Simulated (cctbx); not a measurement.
# What bonding does to the structure factors of CsTl

CsTl in the hexagonal space group P6₃/mmc, with a = 4.356 Å and c = 12.580 Å. Static structure factors of the conventional cell, from a PBE density from GPAW (a 450 eV cutoff and 6 × 6 × 2 k-points), are set against those of free spherical atoms at the same places. The cell and the atoms were relaxed with PBE first.

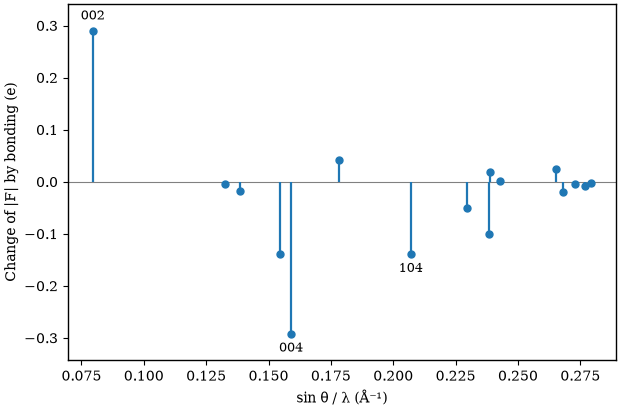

Among the reflections shown the largest change is on 004: |F| goes from 237.72 to 237.42 e, a change of −0.1 %.

| reflection | d (Å) | free atoms (e) | crystal (e) | change (e) |
| --- | --- | --- | --- | --- |
| 002 | 6.290 | 52.40 | 52.69 | 0.290 |
| 100 | 3.772 | 100.06 | 100.06 | −0.005 |
| 101 | 3.613 | 83.31 | 83.30 | −0.018 |
| 102 | 3.235 | 192.04 | 191.90 | −0.138 |
| 004 | 3.145 | 237.72 | 237.42 | −0.292 |
| 103 | 2.805 | 78.59 | 78.63 | 0.042 |
| 104 | 2.416 | 93.02 | 92.88 | −0.139 |
| 110 | 2.178 | 216.80 | 216.75 | −0.051 |

The run says nothing on whether this crystal structure is the stable one.

Unless a measurement is named, the values are calculated.

Wall times in the study that this comes from, which may hold more runs than are used here (CsTl), on shared hosts:

| program | run | level | atoms | k-mesh | cutoff | hardware | wall time |
| --- | --- | --- | --- | --- | --- | --- | --- |
| GPAW | SCF and density | PBE | 4 | 6×6×2 | 450 eV | 4 MPI ranks of Intel Xeon Platinum 8488C (Sapphire Rapids) | 16 s |
| cctbx | structure factors | – | – | – | – | 1 thread of Intel Xeon Platinum 8488C (Sapphire Rapids) | 0.31 s |

Each time is that of one step. Some steps read the files of earlier runs, which need not all be listed here.
